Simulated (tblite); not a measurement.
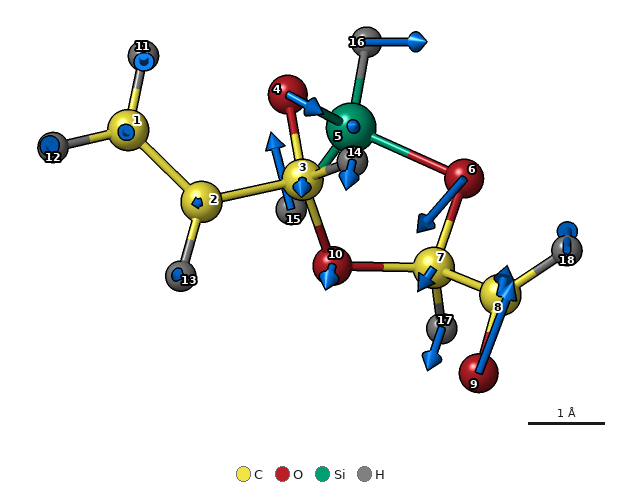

This is a relaxation of C$_{5}$H$_{8}$O$_{4}$Si. The starting structure is drawn; blue arrows show the displacements, at their true length. The two geometries are superimposed by the best rigid fit.

Style: ball-and-stick. Shown from a free direction.

Level of theory: tblite, GFN2-xTB geometry optimisation, gas phase. 

**Describe the change and its energy.**

The largest move after the best rigid fit is that of O9, 1.34 Å. Largest moves by element: O 1.34 Å, H 1.23 Å, C 0.49 Å, Si 0.20 Å. Among the contacts that change: Si5–O10 2.435 → 2.822 Å, O4–Si5 1.733 → 1.630 Å, Si5–O6 1.741 → 1.646 Å, C7–C8 1.471 → 1.526 Å. Among the angles between lasting bonds that change: C3–O4–Si5 103.4° → 122.4°, Si5–O6–C7 103.6° → 116.0°, C7–C8–H18 124.0° → 111.8°. Among other motions, torsion angles change about Si5–O6 by about 70°, O6–C7 by about 60°, C3–O10 by about 30°. The energy falls by 1.214 eV in 112 geometry steps.

Run time: the GFN2-xTB geometry optimisation behind this (18 atoms in its input) took 5 s of wall time on one thread of Intel Xeon at 2.5 GHz, with a peak memory of 0.18 GiB. The host was shared with other jobs, which can slow a run.
